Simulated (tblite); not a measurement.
## Si3PH9O: geometry relaxation (part 1 of 2)

The run: geometry relaxation of Si3PH9O, SMILES [SiH3][SiH2]O[SiH2]P. Method and program: GFN2-xTB geometry optimisation, gas phase (tblite 0.8.0).

It belongs to a series of runs on one base structure; here: H on Si replaced by PH2.

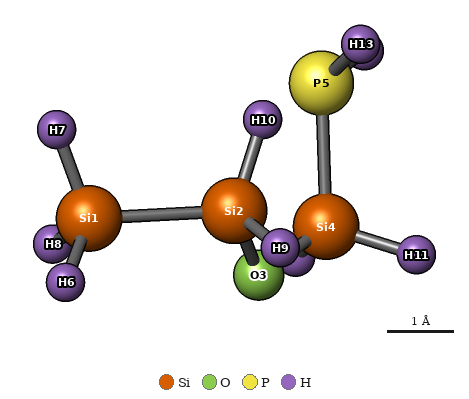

Figure 1. The structure as given in the input (ball-and-stick view, seen at a tilt; atoms are numbered from 1 in the order of the input). Bond lengths as drawn: H–P 1.47 Å, H–Si 1.46 to 1.49 Å, O–Si 1.69 to 1.71 Å, P–Si 2.18 Å and Si–Si 2.23 Å.

## Input
```
{"job": {"kind": "relax", "xc": "GFN2-xTB", "basis": "xTB"}, "charge": 0, "multiplicity": 1}
Si    -2.672100     0.188200    -0.533000
Si    -0.832800     0.257800     0.719100
O     -0.049200    -1.251400     0.538200
Si     1.611700    -1.139900     0.228700
P      2.231900     0.729400    -0.708900
H     -3.861700    -0.133500     0.266600
H     -2.780400     1.459100    -1.250500
H     -2.423900    -0.840600    -1.548200
H     -1.196300     0.415100     2.150800
H     -0.000500     1.401000     0.359800
H      2.319300    -1.285900     1.504100
H      1.918600    -2.242900    -0.711000
H      2.135900     1.881900     0.190700
H      3.598700     0.561200    -1.228600
```

The first line tells a small driver script what to run in tblite; the rest is the geometry in Å.

Run on 1 CPU thread, shared host.

Launch command:
```bash
OMP_NUM_THREADS=1 python <driver script> task.json out
```

## The program's output
```
step      E/eV     max force
  0    -446.47898    2.616
  1    -446.74965    1.807
  2    -447.09078    1.603
  3    -447.25797    1.772
  4    -447.47645    1.406
  5    -447.52604    0.843
  6    -447.56010    0.385
  7    -447.57141    0.340
  8    -447.61020    0.633
  9    -447.63445    0.533
 10    -447.65908    0.426
 11    -447.67465    0.381
 12    -447.68924    0.336
 13    -447.69744    0.232
 14    -447.70405    0.203
 15    -447.71111    0.215
 16    -447.71934    0.261
 17    -447.72894    0.267
 18    -447.73770    0.216
 19    -447.74300    0.182
 20    -447.74625    0.202
 21    -447.75010    0.231
 22    -447.75530    0.257
 23    -447.76121    0.264
 24    -447.76618    0.165
 25    -447.76987    0.155
 26    -447.77286    0.153
 27    -447.77585    0.161
 28    -447.77877    0.141
 29    -447.78111    0.129
 30    -447.78283    0.131
 31    -447.78442    0.132
 32    -447.78628    0.127
 33    -447.78839    0.121
 34    -447.79054    0.127
 35    -447.79245    0.102
 36    -447.79399    0.094
 37    -447.79528    0.090
 38    -447.79664    0.102
 39    -447.79799    0.104
 40    -447.79893    0.068
 41    -447.79936    0.039
 42    -447.79955    0.042
 43    -447.79972    0.042
 44    -447.80000    0.047
 45    -447.80039    0.054
 46    -447.80079    0.042
 47    -447.80101    0.030
 48    -447.80110    0.022
 49    -447.80116    0.021
 50    -447.80127    0.028
 51    -447.80144    0.030
 52    -447.80164    0.027
 53    -447.80177    0.020
 54    -447.80183    0.019
 55    -447.80187    0.021
 56    -447.80195    0.028
 57    -447.80209    0.041
 58    -447.80223    0.038
 59    -447.80232    0.020
 60    -447.80235    0.015
 61    -447.80237    0.015
 62    -447.80239    0.016
 63    -447.80245    0.021
 64    -447.80252    0.020
 65    -447.80257    0.017
 66    -447.80261    0.015
 67    -447.80264    0.017
 68    -447.80269    0.019
 69    -447.80279    0.028
 70    -447.80297    0.040
 71    -447.80321    0.044
 72    -447.80340    0.028
 73    -447.80349    0.024
 74    -447.80356    0.025
 75    -447.80366    0.028
 76    -447.80387    0.036
 77    -447.80426    0.036
 78    -447.80459    0.041
 79    -447.80417    0.117
 80    -447.80478    0.022
 81    -447.80485    0.020
 82    -447.80508    0.031
 83    -447.80523    0.035
 84    -447.80540    0.026
 85    -447.80547    0.022
 86    -447.80551    0.017
 87    -447.80557    0.019
 88    -447.80568    0.029
 89    -447.80580    0.029
 90    -447.80591    0.015
 91    -447.80598    0.010
 92    -447.80600    0.019
 93    -447.80606    0.016
 94    -447.80610    0.016
 95    -447.80616    0.007
```

## Trajectory as extended XYZ (Å, eV, eV/Å), 34 of the 96 frames kept, from step=0 to step=95
```
14
Properties=species:S:1:pos:R:3:forces:R:3 step=0 energy=-446.47898
Si   -2.6721    0.1882   -0.5330   -0.3790  -0.3580  -0.6780
Si   -0.8328    0.2578    0.7191    0.2760  -1.0970   0.9770
O    -0.0492   -1.2514    0.5382    1.3700   2.2180  -0.2140
Si    1.6117   -1.1399    0.2287   -0.5630  -1.2450   0.7260
P     2.2319    0.7294   -0.7089   -0.0160   1.3430  -1.5800
H    -3.8617   -0.1335    0.2666    0.0060   0.1200  -0.2330
H    -2.7804    1.4591   -1.2505   -0.2940   0.0110   0.0140
H    -2.4239   -0.8406   -1.5482   -0.3730  -0.0240  -0.1290
H    -1.1963    0.4151    2.1508    0.4320  -0.1590  -0.1650
H    -0.0005    1.4010    0.3598    0.0990  -0.0010   0.1530
H     2.3193   -1.2859    1.5041   -0.1960  -0.1850   0.1100
H     1.9186   -2.2429   -0.7110   -0.2410   0.3970   0.2160
H     2.1359    1.8819    0.1907    0.9450  -1.3120  -0.4840
H     3.5987    0.5612   -1.2286   -1.0660   0.2920   1.2880
14
Properties=species:S:1:pos:R:3:forces:R:3 step=3 energy=-447.25797
Si   -2.6813    0.1661   -0.5697    0.2280   0.0450   0.1490
Si   -0.8412    0.2239    0.7684   -0.6330   1.0910  -0.4330
O     0.0469   -1.1031    0.5275   -0.0670  -0.3150   0.1100
Si    1.6241   -1.1813    0.2568    1.2160   1.1630  -0.5550
P     2.1919    0.7913   -0.8323   -0.9300  -0.6690  -0.3380
H    -3.8651   -0.1235    0.2441   -0.0890   0.0430  -0.1960
H    -2.8083    1.4582   -1.2489   -0.2000  -0.0710   0.0120
H    -2.4592   -0.8533   -1.5718   -0.2670  -0.2570  -0.3610
H    -1.1586    0.3981    2.1589    0.1580  -0.1450   0.6670
H    -0.0035    1.3873    0.3810   -0.2130  -0.1500   0.2550
H     2.3061   -1.3035    1.5226    0.1100  -0.1210   0.3460
H     1.8958   -2.2212   -0.6992   -0.1140  -0.2990  -0.1890
H     2.2291    1.7705    0.1538    0.5950  -0.4280   0.0190
H     3.5228    0.5899   -1.1133    0.2040   0.1120   0.5130
14
Properties=species:S:1:pos:R:3:forces:R:3 step=6 energy=-447.56010
Si   -2.6794    0.1519   -0.5894   -0.0420  -0.0950  -0.0960
Si   -0.8775    0.2665    0.7760    0.1300  -0.1320   0.2200
O     0.0991   -1.0322    0.5329    0.1200   0.1480   0.0590
Si    1.7022   -1.1094    0.2287   -0.1710  -0.0240   0.0550
P     2.1283    0.7786   -0.9142    0.3020   0.0000   0.0610
H    -3.8763   -0.1149    0.2121   -0.0990  -0.0110  -0.1370
H    -2.8431    1.4505   -1.2489   -0.1350  -0.0500  -0.0540
H    -2.5056   -0.8779   -1.6130   -0.1980  -0.0170  -0.1000
H    -1.1227    0.3739    2.2164    0.1080  -0.1190   0.0630
H    -0.0190    1.3880    0.4133   -0.0430   0.3670   0.1090
H     2.3108   -1.3215    1.5547    0.0400   0.0710  -0.2570
H     1.8736   -2.2321   -0.7044   -0.0570   0.1330   0.1590
H     2.3168    1.6696    0.1320   -0.0760  -0.1310   0.0380
H     3.4923    0.6086   -1.0184    0.1210  -0.1390  -0.1200
14
Properties=species:S:1:pos:R:3:forces:R:3 step=9 energy=-447.63445
Si   -2.6808    0.1318   -0.6062    0.1110   0.0330   0.1330
Si   -0.8696    0.2764    0.8060   -0.1600   0.3310  -0.0950
O     0.1232   -0.9976    0.5523   -0.1310   0.1030   0.0450
Si    1.7056   -1.0721    0.2179    0.0670  -0.5150   0.1220
P     2.1699    0.7613   -0.9202    0.0260   0.2810  -0.3510
H    -3.9019   -0.1158    0.1711   -0.0110  -0.0430  -0.0870
H    -2.8825    1.4340   -1.2607   -0.0280  -0.1090  -0.0250
H    -2.5636   -0.8913   -1.6501   -0.0900   0.0260  -0.0060
H    -1.0898    0.3392    2.2591    0.0720  -0.0880  -0.0730
H    -0.0421    1.4636    0.4517   -0.2710  -0.0740   0.2040
H     2.3286   -1.3115    1.5175    0.1490   0.0770  -0.0080
H     1.8552   -2.2174   -0.6788   -0.0430   0.0280   0.0140
H     2.3242    1.6185    0.1404    0.0280   0.0920   0.1820
H     3.5229    0.5803   -1.0222    0.2820  -0.1420  -0.0550
14
Properties=species:S:1:pos:R:3:forces:R:3 step=12 energy=-447.68924
Si   -2.6755    0.1149   -0.6117   -0.0910   0.0220   0.0060
Si   -0.8809    0.3185    0.8270   -0.1240  -0.0380  -0.0340
O     0.1357   -0.9445    0.5750   -0.0150   0.1320  -0.0530
Si    1.7101   -1.0727    0.2141   -0.0690   0.1530  -0.0670
P     2.2170    0.7694   -0.9577    0.0980  -0.0700   0.1340
H    -3.9265   -0.1229    0.1214    0.0330  -0.0770   0.0310
H    -2.9230    1.4044   -1.2754    0.0640  -0.0410  -0.0350
H    -2.6297   -0.8984   -1.6829    0.0620   0.0890   0.1420
H    -1.0501    0.2952    2.2902   -0.0630   0.0000  -0.1090
H    -0.0963    1.5303    0.5143   -0.1270   0.0300   0.1050
H     2.3693   -1.2937    1.4902    0.1780   0.0580   0.1290
H     1.8315   -2.2136   -0.6619   -0.0420  -0.2700  -0.1960
H     2.3389    1.5741    0.1632    0.0930   0.0270  -0.0740
H     3.5788    0.5384   -1.0280    0.0040  -0.0150   0.0210
14
Properties=species:S:1:pos:R:3:forces:R:3 step=14 energy=-447.70405
Si   -2.6788    0.1147   -0.6088   -0.1140   0.0170  -0.0270
Si   -0.8940    0.3297    0.8259   -0.0320  -0.1640   0.0310
O     0.1326   -0.9269    0.5760    0.1050   0.0870  -0.1010
Si    1.7064   -1.0739    0.2110    0.0350  -0.0120  -0.0370
P     2.2342    0.7707   -0.9592    0.0570  -0.1350   0.1400
H    -3.9289   -0.1309    0.1141   -0.0350  -0.0750   0.0870
H    -2.9254    1.3945   -1.2812    0.0420   0.0480  -0.0580
H    -2.6374   -0.8927   -1.6780    0.0900   0.0040   0.0740
H    -1.0475    0.2862    2.2857   -0.1190   0.0110  -0.0200
H    -0.1201    1.5434    0.5361   -0.0450   0.1440   0.0440
H     2.3918   -1.2842    1.4928    0.0120   0.0710  -0.1130
H     1.8238   -2.2305   -0.6718   -0.0800  -0.0110   0.0110
H     2.3463    1.5732    0.1666    0.1280  -0.0010  -0.0970
H     3.5962    0.5263   -1.0315   -0.0450   0.0150   0.0670
14
Properties=species:S:1:pos:R:3:forces:R:3 step=17 energy=-447.72894
Si   -2.7022    0.1157   -0.6087    0.0120   0.0460   0.0600
Si   -0.9208    0.3349    0.8307    0.1440   0.1410  -0.0280
O     0.1516   -0.8729    0.5621    0.0320  -0.0860  -0.0740
Si    1.7150   -1.0776    0.1977    0.1160  -0.1930   0.0230
P     2.2720    0.7514   -0.9536   -0.0410   0.0230  -0.1450
H    -3.9450   -0.1578    0.1105   -0.0910  -0.0280   0.1050
H    -2.9300    1.3840   -1.3033   -0.0110   0.0940  -0.0350
H    -2.6448   -0.8887   -1.6666    0.0990  -0.1370  -0.0620
H    -1.0591    0.2652    2.2855   -0.1660  -0.0310   0.0850
H    -0.1792    1.5945    0.5910   -0.1160  -0.0360   0.0180
H     2.4348   -1.2558    1.4736   -0.0980   0.0010  -0.1970
H     1.7915   -2.2571   -0.6814   -0.0740   0.1910   0.1710
H     2.3905    1.5597    0.1584    0.0870   0.0470   0.0330
H     3.6249    0.5041   -1.0182    0.1070  -0.0330   0.0450
14
Properties=species:S:1:pos:R:3:forces:R:3 step=20 energy=-447.74625
Si   -2.7199    0.1182   -0.6052    0.0490  -0.0280   0.0100
Si   -0.9265    0.3488    0.8360   -0.0030   0.0040   0.0250
O     0.1694   -0.8364    0.5449   -0.0800  -0.0300  -0.0020
Si    1.7269   -1.0879    0.1872   -0.0650   0.1860  -0.0430
P     2.3049    0.7385   -0.9615    0.0840   0.0910  -0.0920
H    -3.9660   -0.1807    0.1159    0.0460   0.0450   0.0100
H    -2.9371    1.3834   -1.3234   -0.0330  -0.0200   0.0530
H    -2.6419   -0.8986   -1.6626    0.0750  -0.0250   0.0510
H    -1.0855    0.2431    2.2934   -0.1210  -0.0450  -0.0300
H    -0.2369    1.6370    0.6367   -0.0100  -0.0010  -0.0150
H     2.4614   -1.2349    1.4402    0.0070  -0.0810   0.0550
H     1.7578   -2.2625   -0.6727   -0.0280  -0.0420   0.0040
H     2.4334    1.5502    0.1535    0.0200  -0.0190  -0.0290
H     3.6593    0.4814   -1.0047    0.0580  -0.0340   0.0020
14
Properties=species:S:1:pos:R:3:forces:R:3 step=23 energy=-447.76121
Si   -2.7228    0.1168   -0.5969   -0.0090  -0.0430  -0.0580
Si   -0.9305    0.3624    0.8425   -0.2000  -0.1670   0.0420
O     0.1635   -0.8203    0.5279    0.0200   0.1320   0.0290
Si    1.7248   -1.0664    0.1704   -0.0450   0.0610  -0.0350
P     2.3501    0.7490   -0.9880    0.1140  -0.0190   0.0770
H    -3.9723   -0.1894    0.1278    0.1360   0.0660  -0.0640
H    -2.9481    1.3804   -1.3270   -0.0320  -0.1150   0.0920
H    -2.6151   -0.9145   -1.6455    0.0300   0.0610   0.1140
H    -1.1421    0.2163    2.2919   -0.0240  -0.0260  -0.0700
H    -0.2861    1.6679    0.6682    0.1160   0.0610  -0.0030
H     2.4786   -1.2356    1.4176   -0.0760  -0.0200  -0.0250
H     1.7236   -2.2680   -0.6589    0.0010   0.0400   0.0010
H     2.4716    1.5463    0.1437    0.0160  -0.0240  -0.0970
H     3.7039    0.4546   -0.9959   -0.0470  -0.0040  -0.0040
14
Properties=species:S:1:pos:R:3:forces:R:3 step=26 energy=-447.77286
Si   -2.7246    0.1110   -0.5962    0.0330   0.0040   0.0180
Si   -0.9544    0.3637    0.8505    0.0240   0.1190  -0.0290
O     0.1650   -0.7861    0.5179    0.0370   0.1110   0.0390
Si    1.7218   -1.0437    0.1533   -0.0010  -0.0650   0.0130
P     2.3928    0.7541   -1.0079   -0.0250  -0.0960   0.0240
H    -3.9640   -0.1889    0.1298   -0.0140   0.0090  -0.0030
H    -2.9625    1.3659   -1.3203   -0.0410  -0.0050  -0.0020
H    -2.5914   -0.9239   -1.6225    0.0160  -0.0580  -0.0320
H    -1.1892    0.1900    2.2866   -0.0040  -0.0330   0.0290
H    -0.3161    1.6913    0.6962    0.0040  -0.1460   0.0450
H     2.4819   -1.2388    1.3974   -0.1080   0.0270  -0.0560
H     1.6955   -2.2663   -0.6486    0.0110   0.0890  -0.0250
H     2.5098    1.5382    0.1254    0.0090   0.0800   0.0040
H     3.7349    0.4330   -0.9838    0.0590  -0.0360  -0.0250
14
Properties=species:S:1:pos:R:3:forces:R:3 step=29 energy=-447.78111
Si   -2.7264    0.1031   -0.5962    0.0000  -0.0090  -0.0050
Si   -0.9772    0.3837    0.8616    0.0610   0.0120   0.0710
O     0.1790   -0.7213    0.5163   -0.0070   0.0050   0.0220
Si    1.7193   -1.0312    0.1373   -0.0310   0.0470   0.0030
P     2.4415    0.7409   -1.0224    0.0270   0.0090  -0.0100
H    -3.9663   -0.1933    0.1234   -0.0680  -0.0320   0.0390
H    -2.9884    1.3476   -1.3220   -0.0250   0.0540  -0.0610
H    -2.5800   -0.9411   -1.6105    0.0220  -0.0560  -0.0400
H    -1.2253    0.1531    2.2901   -0.0010  -0.0030  -0.0090
H    -0.3557    1.7123    0.7452    0.0310   0.0020   0.0380
H     2.4812   -1.2302    1.3666   -0.0120  -0.0140   0.1280
H     1.6638   -2.2565   -0.6450   -0.0100  -0.0260  -0.1200
H     2.5536    1.5330    0.1091    0.0010   0.0450  -0.0360
H     3.7802    0.3995   -0.9756    0.0120  -0.0350  -0.0210
14
Properties=species:S:1:pos:R:3:forces:R:3 step=32 energy=-447.78628
Si   -2.7304    0.0974   -0.5962   -0.0580   0.0070  -0.0290
Si   -0.9898    0.4001    0.8768   -0.0580  -0.0580  -0.0290
O     0.1886   -0.6723    0.5165    0.0070  -0.0690   0.0050
Si    1.7158   -1.0203    0.1262    0.0540  -0.0380   0.0320
P     2.4835    0.7321   -1.0347    0.0250   0.0310  -0.0250
H    -3.9761   -0.2029    0.1254    0.0330  -0.0200  -0.0250
H    -3.0098    1.3397   -1.3324    0.0090  -0.0520  -0.0130
H    -2.5650   -0.9606   -1.6032    0.0010   0.0430   0.0450
H    -1.2564    0.1246    2.2910    0.0060   0.0020   0.0450
H    -0.3831    1.7303    0.7903    0.0550   0.1070   0.0400
H     2.4781   -1.2246    1.3601   -0.0550  -0.0270   0.0510
H     1.6367   -2.2505   -0.6599   -0.0090   0.0870  -0.0380
H     2.5897    1.5382    0.0899    0.0170   0.0040  -0.0580
H     3.8175    0.3682   -0.9721   -0.0240  -0.0190   0.0010
14
Properties=species:S:1:pos:R:3:forces:R:3 step=35 energy=-447.79245
Si   -2.7351    0.0941   -0.6011    0.0300   0.0250   0.0520
Si   -0.9983    0.4030    0.8854    0.0270   0.0600  -0.0690
O     0.1932   -0.6561    0.5242   -0.0300  -0.0650  -0.0140
Si    1.7172   -1.0126    0.1279    0.0210  -0.0010   0.0400
P     2.5039    0.7291   -1.0458   -0.0610  -0.0530  -0.0210
H    -3.9762   -0.2077    0.1281    0.0250  -0.0320  -0.0420
H    -3.0244    1.3321   -1.3404    0.0170  -0.0620  -0.0210
H    -2.5457   -0.9735   -1.5941   -0.0250   0.0590   0.0410
H    -1.2756    0.1114    2.2962    0.0130   0.0130   0.0110
H    -0.3692    1.7347    0.8179   -0.0590  -0.0270   0.0460
H     2.4446   -1.2348    1.3834   -0.0350  -0.0240  -0.0470
H     1.6260   -2.2232   -0.6915    0.0110   0.0990   0.0200
H     2.6093    1.5556    0.0604    0.0360   0.0140  -0.0100
H     3.8297    0.3475   -0.9728    0.0300  -0.0070   0.0130
14
Properties=species:S:1:pos:R:3:forces:R:3 step=37 energy=-447.79528
Si   -2.7349    0.0959   -0.5991    0.0680   0.0110   0.0580
Si   -0.9968    0.4038    0.8823    0.0610   0.0160   0.0480
O     0.1894   -0.6659    0.5263   -0.0440   0.0000  -0.0160
Si    1.7184   -1.0113    0.1338   -0.0620   0.0640   0.0070
P     2.5032    0.7261   -1.0479   -0.0180  -0.0460   0.0160
H    -3.9730   -0.2115    0.1271   -0.0150  -0.0330  -0.0140
H    -3.0248    1.3262   -1.3446    0.0030  -0.0080  -0.0390
H    -2.5403   -0.9710   -1.5874   -0.0190   0.0140   0.0010
H    -1.2785    0.1126    2.2979    0.0270   0.0290  -0.0710
H    -0.3616    1.7335    0.8251   -0.0590  -0.0410   0.0310
H     2.4281   -1.2422    1.3928    0.0180  -0.0280  -0.0020
H     1.6272   -2.2052   -0.7028    0.0180   0.0200  -0.0060
H     2.6122    1.5658    0.0496    0.0350  -0.0080  -0.0250
H     3.8309    0.3428   -0.9753   -0.0120   0.0100   0.0140
14
Properties=species:S:1:pos:R:3:forces:R:3 step=40 energy=-447.79893
Si   -2.7336    0.0964   -0.5897   -0.0090  -0.0020  -0.0230
Si   -1.0029    0.4179    0.8923   -0.0130  -0.0400   0.0530
O     0.1879   -0.6398    0.5224   -0.0170   0.0340  -0.0160
Si    1.7140   -0.9973    0.1323   -0.0400   0.0060  -0.0100
P     2.5347    0.7116   -1.0598    0.0430   0.0210   0.0200
H    -3.9775   -0.2304    0.1200    0.0080  -0.0040   0.0050
H    -3.0385    1.3066   -1.3630    0.0130   0.0040  -0.0030
H    -2.5332   -0.9740   -1.5719    0.0090  -0.0130  -0.0090
H    -1.2983    0.0948    2.2951    0.0270   0.0150  -0.0080
H    -0.3939    1.7550    0.8767   -0.0010   0.0190   0.0020
H     2.4212   -1.2468    1.3887    0.0120  -0.0240   0.0080
H     1.6071   -2.1799   -0.7184    0.0180  -0.0030   0.0060
H     2.6526    1.5703    0.0226    0.0130  -0.0140  -0.0270
H     3.8597    0.3151   -0.9694   -0.0630   0.0000   0.0020
14
Properties=species:S:1:pos:R:3:forces:R:3 step=43 energy=-447.79972
Si   -2.7354    0.0940   -0.5902   -0.0020  -0.0060  -0.0070
Si   -1.0117    0.4239    0.9015   -0.0170   0.0160  -0.0150
O     0.1914   -0.6132    0.5190   -0.0090   0.0010  -0.0130
Si    1.7114   -0.9899    0.1273    0.0040   0.0050   0.0050
P     2.5547    0.7074   -1.0675   -0.0240   0.0060  -0.0040
H    -3.9796   -0.2371    0.1172    0.0060  -0.0030   0.0060
H    -3.0467    1.2988   -1.3691    0.0190   0.0070  -0.0030
H    -2.5291   -0.9804   -1.5674    0.0140  -0.0060  -0.0050
H    -1.3078    0.0826    2.2969    0.0190   0.0020   0.0370
H    -0.4130    1.7675    0.9022   -0.0200  -0.0050   0.0010
H     2.4218   -1.2479    1.3823   -0.0100  -0.0150  -0.0150
H     1.5954   -2.1735   -0.7214    0.0100   0.0030   0.0080
H     2.6765    1.5669    0.0102    0.0010   0.0250   0.0140
H     3.8715    0.3003   -0.9631    0.0080  -0.0300  -0.0080
14
Properties=species:S:1:pos:R:3:forces:R:3 step=46 energy=-447.80079
Si   -2.7373    0.0914   -0.5936    0.0300  -0.0080   0.0280
Si   -1.0224    0.4284    0.9086    0.0020   0.0130   0.0080
O     0.1876   -0.5952    0.5110   -0.0020  -0.0150  -0.0020
Si    1.7061   -0.9822    0.1264    0.0140   0.0280  -0.0050
P     2.5635    0.7068   -1.0711   -0.0390  -0.0010   0.0050
H    -3.9776   -0.2448    0.1168   -0.0150   0.0010  -0.0030
H    -3.0441    1.2944   -1.3762    0.0070   0.0080  -0.0050
H    -2.5208   -0.9859   -1.5654    0.0120  -0.0040  -0.0060
H    -1.3039    0.0787    2.3074    0.0110   0.0020  -0.0080
H    -0.4306    1.7754    0.9213   -0.0260  -0.0020  -0.0060
H     2.4166   -1.2579    1.3771   -0.0150   0.0060   0.0040
H     1.5941   -2.1638   -0.7233   -0.0090  -0.0190  -0.0150
H     2.6951    1.5728    0.0003   -0.0010   0.0150   0.0170
H     3.8730    0.2814   -0.9614    0.0310  -0.0230  -0.0130
```

Cost: the GFN2-xTB geometry optimisation behind this (14 atoms in its input) took 0.56 s (wall time) on one thread of Arm Neoverse V2, with a peak memory of 0.17 GiB. The machine was shared with other jobs.
